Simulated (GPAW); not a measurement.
# STM contrast on 1T-SiS2 monolayer

What would a tunnelling microscope show on 1T-SiS2 monolayer?

Main program and level: GPAW 26.7.0; GPAW, PAW setups; layer in a repeated cell with vacuum, relaxation of atoms and in-plane cell, in the first sound run; inputs show where later runs differ.

### Step 1. The structure

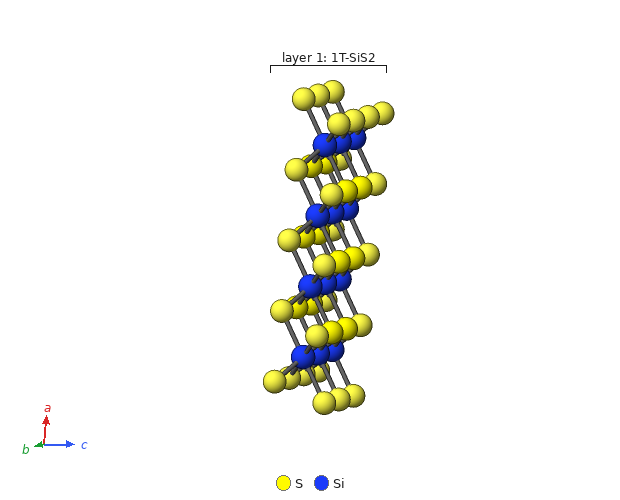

The starting structure, seen from the side, with the c axis across the page (sulfur yellow, silicon blue). 3×2×1 cells are drawn. Some periodic images of atoms are drawn too.

The cell holds 3 atoms: 2 S and 1 Si. Its edges and angles: a = 3.300 Å, b = 3.300 Å, c = 17.789 Å, α = 90.0°, β = 90.0°, γ = 120.0°. Vacuum lies along c.

### Step 2. Relaxing the atoms

Forces are removed first; all later runs use this geometry.

run.py reads:

```python
import json
import numpy as np
from ase import Atoms
from ase.filters import FrechetCellFilter
from ase.optimize import BFGS
from gpaw import GPAW, PW

slab = Atoms(
    ['S', 'Si', 'S'],
    positions=[
        [1.65000, 0.95263, 8.00000],
        [0.00000, 0.00000, 8.89443],
        [-0.00000, 1.90526, 9.78885]],
    cell=[[3.3, 0.0, 0.0], [-1.65, 2.85788, 0.0], [0.0, 0.0, 17.7889]],
    pbc=[True, True, True])

slab.calc = GPAW(mode=PW(600), xc='PBE', kpts={'size': (12, 12, 1), 'gamma': True},
                 occupations={'name': 'fermi-dirac', 'width': 0.05}, nbands='200%',
                 convergence={'density': 1e-05}, maxiter=200,
                 symmetry={'tolerance': 1e-3}, txt='slab.txt')
result = {}
# The in-plane cell is free; stress needs a cell that repeats along all three vectors
path = []
opt = BFGS(FrechetCellFilter(slab, mask=[1, 1, 0, 0, 0, 1]), maxstep=0.2)
opt.attach(lambda: path.append((slab.get_potential_energy(), slab.positions.tolist(), slab.get_forces().tolist())))
result['relaxed'] = bool(opt.run(fmax=0.02, steps=45))
result['path'] = path
result['cell'] = slab.cell.tolist()
print('in-plane lattice', slab.cell.cellpar().round(4)[[0, 1, 5]])
energy = slab.get_potential_energy()
fermi = slab.calc.get_fermi_level()
v = slab.calc.get_electrostatic_potential().mean((0, 1)) - fermi
n = slab.calc.get_pseudo_density().mean((0, 1))
L = slab.cell[2, 2]
z = np.arange(len(v)) * L / len(v)
low, high = slab.positions[:, 2].min(), slab.positions[:, 2].max()
below, above = np.interp([low - 5.8, high + 5.8], z, v)
slopes = [np.interp(x, z, np.gradient(v, z)) for x in (low - 5.8, high + 5.8)]
eps = np.array([[slab.calc.get_eigenvalues(k, s) for k in range(len(slab.calc.get_ibz_k_points()))]
                for s in range(slab.calc.get_number_of_spins())]) - fermi
top, bottom = eps[eps < 0].max(), eps[eps > 0].min()
dipole = slab.get_dipole_moment()[2]
print(f'energy {energy:.4f} eV, Fermi level {fermi:.4f} eV, dipole {dipole:.5f} e A')
print(f'potential 5.8 A off the faces, from the Fermi level: lower {below:.4f} eV, upper {above:.4f} eV')
print(f'slope of the potential there: lower {slopes[0]:.5f}, upper {slopes[1]:.5f} eV/A')
print(f'nearest levels on the mesh: {top:.4f} and {bottom:.4f} eV')
print('magnetic moment', round(slab.get_magnetic_moment(), 3))
result.update(energy=energy, fermi=fermi, dipole=dipole, below=below, above=above, slopes=slopes, edges=[top, bottom],
              z=z.tolist(), v=v.tolist(), n=n.tolist(), positions=slab.positions.tolist(),
              forces=slab.get_forces(apply_constraint=False).tolist(), moments=slab.get_magnetic_moments().tolist())
json.dump(result, open('result.json', 'w'))
```

Command:

```sh
OMP_NUM_THREADS=1 OPENBLAS_NUM_THREADS=1 python run.py
```

What it wrote:

```text
Step          Energy          fmax
BFGS:    0      -12.247285        6.551306
BFGS:    1      -13.723337        4.416572
BFGS:    2      -14.832981        1.625741
BFGS:    3      -14.980095        0.984763
BFGS:    4      -15.043863        1.112632
BFGS:    5      -15.115371        0.991522
BFGS:    6      -15.184301        0.565638
BFGS:    7      -15.221482        0.249797
BFGS:    8      -15.225585        0.013315
in-plane lattice [  3.3025   3.3025 120.    ]
energy -15.2256 eV, Fermi level -1.9505 eV, dipole -0.00042 e A
potential 5.8 A off the faces, from the Fermi level: lower 5.7553 eV, upper 5.7569 eV
slope of the potential there: lower -0.00044, upper -0.00044 eV/A
nearest levels on the mesh: -0.7228 and 0.6721 eV
magnetic moment 0.0
```

Elapsed: 2.7 min, on 1 thread of Intel Xeon Platinum 8375C at 2.90GHz (Ice Lake), shared host; peak memory 0.31 GiB.

This step gave:

```
dipole along the normal                    : -4.16e-4 e·Å
levels nearest the Fermi level on the mesh : -0.7228, 0.6721 eV from the Fermi level
```

Table of electrostatic potential energy of an electron (without an applied field's), less the Fermi level, planar mean by z:

| z (Å) | electrostatic potential energy of an electron (without an applied field's), less the Fermi level, planar mean (eV) |
| --- | --- |
| 0 | 5.76 |
| 2 | 5.76 |
| 4 | 5.75 |
| 6 | 5.40 |
| 8 | -8.95 |
| 10 | -14.1 |
| 12 | 5.58 |
| 14 | 5.76 |
| 16 | 5.76 |

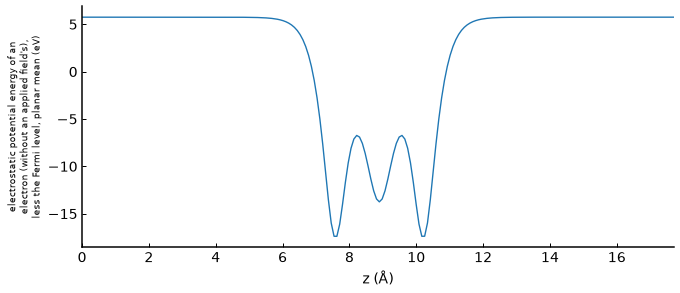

Electrostatic potential energy of an electron (without an applied field's), less the Fermi level, planar mean, plotted against z.

The pseudo valence density, planar mean by z:

| z (Å) | pseudo valence density, planar mean (e/Å³) |
| --- | --- |
| 4 | 3.9e-5 |
| 5 | 8.6e-4 |
| 6 | 0.0201 |
| 7 | 0.304 |
| 8 | 0.487 |
| 9 | 0.244 |
| 10 | 0.464 |
| 11 | 0.200 |
| 12 | 0.0101 |
| 13 | 4.4e-4 |
| 14 | 2.0e-5 |

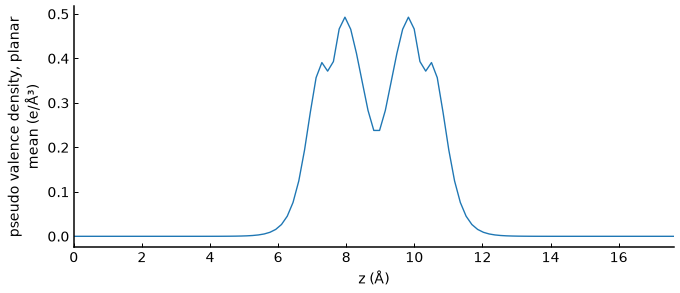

Pseudo valence density, planar mean, plotted against z.

The relaxation lowered the energy of the cell by 2.98 eV (energies extrapolated to zero smearing; the optimiser's log prints free energies). The largest force left on a free atom is 0.0041 eV/Å.

### Step 3. The slab's potential

With the geometry fixed, the planar mean of the potential gives the vacuum level on each side.

This step: GPAW, PAW setups; slab in vacuum (GPAW 26.7.0).

The cell differs from the one that the last finished run ended in (c 17.789 → 18.654 Å).

run.py reads:

```python
import json
import numpy as np
from ase import Atoms
from ase.dft.stm import STM
from gpaw import GPAW, PW

slab = Atoms(
    ['S', 'Si', 'S'],
    positions=[
        [1.65126, 0.95336, 8.00000],
        [0.00000, -0.00000, 9.32675],
        [-0.00000, 1.90672, 10.65349]],
    cell=[[3.30252, -0.0, 0.0], [-1.65126, 2.86006, 0.0], [0.0, 0.0, 18.6535]],
    pbc=[True, True, False])

slab.calc = GPAW(mode=PW(400), xc='PBE', kpts={'size': (12, 12, 1), 'gamma': True},
                 occupations={'name': 'fermi-dirac', 'width': 0.05}, nbands='200%',
                 convergence={'density': 1e-05}, maxiter=200,
                 poissonsolver={'dipolelayer': 'xy'},
                 symmetry={'tolerance': 1e-3}, txt='slab.txt')
result = {}
energy = slab.get_potential_energy()
fermi = slab.calc.get_fermi_level()
v = slab.calc.get_electrostatic_potential().mean((0, 1)) - fermi
n = slab.calc.get_pseudo_density().mean((0, 1))
L = slab.cell[2, 2]
z = np.arange(len(v)) * L / len(v)
low, high = slab.positions[:, 2].min(), slab.positions[:, 2].max()
below, above = np.interp([low - 5.8, high + 5.8], z, v)
slopes = [np.interp(x, z, np.gradient(v, z)) for x in (low - 5.8, high + 5.8)]
eps = np.array([[slab.calc.get_eigenvalues(k, s) for k in range(len(slab.calc.get_ibz_k_points()))]
                for s in range(slab.calc.get_number_of_spins())]) - fermi
top, bottom = eps[eps < 0].max(), eps[eps > 0].min()
dipole = slab.get_dipole_moment()[2]
print(f'energy {energy:.4f} eV, Fermi level {fermi:.4f} eV, dipole {dipole:.5f} e A')
print(f'potential 5.8 A off the faces, from the Fermi level: lower {below:.4f} eV, upper {above:.4f} eV')
print(f'slope of the potential there: lower {slopes[0]:.5f}, upper {slopes[1]:.5f} eV/A')
print(f'nearest levels on the mesh: {top:.4f} and {bottom:.4f} eV')
print('magnetic moment', round(slab.get_magnetic_moment(), 3))
result.update(energy=energy, fermi=fermi, dipole=dipole, below=below, above=above, slopes=slopes, edges=[top, bottom],
              z=z.tolist(), v=v.tolist(), n=n.tolist(), positions=slab.positions.tolist(),
              forces=slab.get_forces(apply_constraint=False).tolist(), moments=slab.get_magnetic_moments().tolist())

# Images need the states of the whole zone, up to time reversal
slab.calc = slab.calc.fixed_density(symmetry={'point_group': False}, txt='states.txt', nbands='260%',
                                    convergence={'bands': 'CBM+0.8'})
stm = STM(slab)
result['stm'] = []
for bias in [-0.5, 0.5]:
    height = high + 4.0
    current = stm.get_averaged_current(bias, height)
    x, y, h = stm.scan(bias, current)
    i, f = divmod(height / L * stm.ldos.shape[2], 1)
    I = abs((1 - f) * stm.ldos[:, :, int(i)] + f * stm.ldos[:, :, int(i) + 1])
    print(f'bias {bias} V: mean current at 4.0 A {current:.4e}, corrugation {np.ptp(h):.4f} A')
    result['stm'].append(dict(bias=bias, current=current, h=(h - high).tolist(), I=I.tolist()))
json.dump(result, open('result.json', 'w'))
```

What it wrote:

```text
energy -15.2027 eV, Fermi level -2.1278 eV, dipole -0.00007 e A
potential 5.8 A off the faces, from the Fermi level: lower 5.7568 eV, upper 5.7580 eV
slope of the potential there: lower -0.00000, upper 0.00000 eV/A
nearest levels on the mesh: -0.7233 and 0.6727 eV
magnetic moment 0.0
bias -0.5 V: mean current at 4.0 A 0.0000e+00, corrugation 0.0000 A
bias 0.5 V: mean current at 4.0 A 0.0000e+00, corrugation 0.0000 A
```

The job ended after 35 s (1 thread; peak memory 0.33 GiB).

Numbers from this step:

| Property | Result |
| --- | --- |
| dipole along the normal | -7.34e-5 e·Å |
| levels nearest the Fermi level on the mesh | -0.7233, 0.6727 eV from the Fermi level |
| upper work function | 5.758 eV |
| lower work function | 5.757 eV |
| upper ionisation energy | 6.481 eV |

The electrostatic potential energy of an electron (without an applied field's), less the Fermi level, planar mean by z:

| z (Å) | electrostatic potential energy of an electron (without an applied field's), less the Fermi level, planar mean (eV) |
| --- | --- |
| 0 | 5.76 |
| 1 | 5.76 |
| 2 | 5.76 |
| 3 | 5.76 |
| 4 | 5.76 |
| 5 | 5.75 |
| 6 | 5.67 |
| 7 | 3.62 |
| 8 | -17.4 |
| 9 | -10.2 |
| 10 | -6.83 |
| 11 | -8.38 |
| 12 | 5.04 |
| 13 | 5.73 |
| 14 | 5.76 |
| 15 | 5.76 |
| 16 | 5.76 |
| 17 | 5.76 |
| 18 | 5.76 |

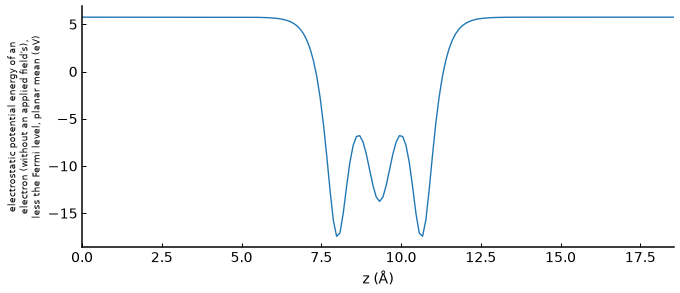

Electrostatic potential energy of an electron (without an applied field's), less the Fermi level, planar mean, plotted against z.

Table of pseudo valence density, planar mean by z:

| z (Å) | pseudo valence density, planar mean (e/Å³) |
| --- | --- |
| 4 | 1.0e-5 |
| 5 | 2.2e-4 |
| 6 | 0.00496 |
| 7 | 0.114 |
| 8 | 0.391 |
| 9 | 0.311 |
| 10 | 0.436 |
| 11 | 0.383 |
| 12 | 0.0399 |
| 13 | 0.00173 |
| 14 | 7.8e-5 |
| 15 | 3.6e-6 |

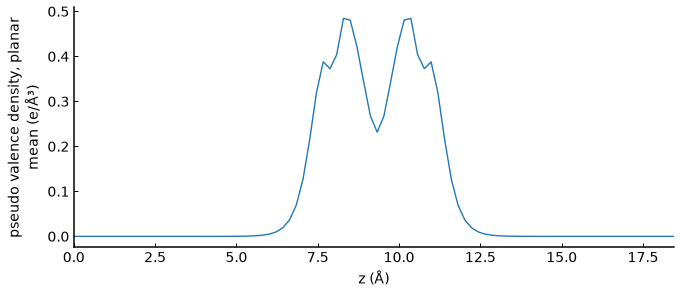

Pseudo valence density, planar mean, plotted against z.

The layer is gapped, so the Fermi level lies somewhere inside the gap, set by smearing and numerics, and these work functions are no property of the material; the band edges below the vacuum level are. The potential is flat to 4.5e-6 eV/Å where it is read, so the vacuum is wide enough. At -0.5 and 0.5 V the search found no usable constant-current contour near the set height, since the window lies inside the gap and carries no current, so the printed corrugation is no image; it is left out.

### Step 4. A changed run

One more run, with changed settings.

Edit run.py of step 3 so:

```diff
@@ -3,4 +3,3 @@
 from ase import Atoms
-from ase.dft.stm import STM
-from gpaw import GPAW, PW
+from gpaw import GPAW
 
@@ -15,5 +14,5 @@
 
-slab.calc = GPAW(mode=PW(400), xc='PBE', kpts={'size': (12, 12, 1), 'gamma': True},
+slab.calc = GPAW(mode='fd', h=0.4, xc='PBE', kpts={'size': (12, 12, 1), 'gamma': True},
                  occupations={'name': 'fermi-dirac', 'width': 0.05}, nbands='200%',
-                 convergence={'density': 1e-05}, maxiter=200,
+                 convergence={'density': 1e-05}, maxiter=100,
                  poissonsolver={'dipolelayer': 'xy'},
@@ -42,16 +41,2 @@
               forces=slab.get_forces(apply_constraint=False).tolist(), moments=slab.get_magnetic_moments().tolist())
-
-# Images need the states of the whole zone, up to time reversal
-slab.calc = slab.calc.fixed_density(symmetry={'point_group': False}, txt='states.txt', nbands='260%',
-                                    convergence={'bands': 'CBM+0.8'})
-stm = STM(slab)
-result['stm'] = []
-for bias in [-0.5, 0.5]:
-    height = high + 4.0
-    current = stm.get_averaged_current(bias, height)
-    x, y, h = stm.scan(bias, current)
-    i, f = divmod(height / L * stm.ldos.shape[2], 1)
-    I = abs((1 - f) * stm.ldos[:, :, int(i)] + f * stm.ldos[:, :, int(i) + 1])
-    print(f'bias {bias} V: mean current at 4.0 A {current:.4e}, corrugation {np.ptp(h):.4f} A')
-    result['stm'].append(dict(bias=bias, current=current, h=(h - high).tolist(), I=I.tolist()))
 json.dump(result, open('result.json', 'w'))
```

What it wrote:

```text
energy -11.7822 eV, Fermi level -5.8522 eV, dipole -0.00006 e A
potential 5.8 A off the faces, from the Fermi level: lower 5.8516 eV, upper 5.8529 eV
slope of the potential there: lower -0.00000, upper 0.00000 eV/A
nearest levels on the mesh: -0.7008 and 0.6498 eV
magnetic moment 0.0
```

Run time: 7.7 s. Hardware: 1 thread; peak memory 0.14 GiB.

The run finished. A setting was moved off its sound value on purpose, so it serves as a test and not as the result.

The fault put into the input: a grid far too coarse (mode = "fd" and h = 0.4).

The two runs compared:

| quantity | this run | sound run | difference |
| --- | --- | --- | --- |
| upper work function (eV) | 5.8529 | 5.7580 | 0.0948 |
| lower work function (eV) | 5.8516 | 5.7568 | 0.0948 |
| upper ionisation energy (eV) | 6.5537 | 6.4813 | 0.0723 |

The two runs differ clearly in the lower work function: 5.85 eV against 5.76 eV.

### Step 5. Results

| Property | Result |
| --- | --- |
| work function, both faces (Fermi level placed in the gap by the smearing) | 5.76 eV |
| ionisation energy from the upper face (highest filled level on the mesh) | 6.48 eV |
| electron affinity from the upper face (lowest empty Kohn-Sham level on the mesh) | 5.09 eV |
| dipole along the normal | -7.3e-5 e Å, near the numerical noise |

With plane waves and PBE the ionisation energy from the upper face is 6.48 eV and the Kohn-Sham electron affinity 5.09 eV. The levels nearest the Fermi level on the mesh lie 1.40 eV apart, so the slab is gapped there: the smearing puts the Fermi level inside the gap, and from either face the ionisation energy is the work function plus 0.72 eV. Both are Kohn-Sham levels on the mesh, and semilocal gaps are too small, so the affinity tends to come out too large and the ionisation energy too small. The layer's cell and atoms come from the relaxation; spin-orbit coupling and temperature are left out.

[Logs are printed without paths, hosts, clocks, repeated set-up lines and the standing remarks that a program may print on its own settings, such as how far it seeks lower states.]

[Hosts, paths, dates, database ids (printed as entryN), source tags and the programs' standing remarks are cut or masked in the printed files.]
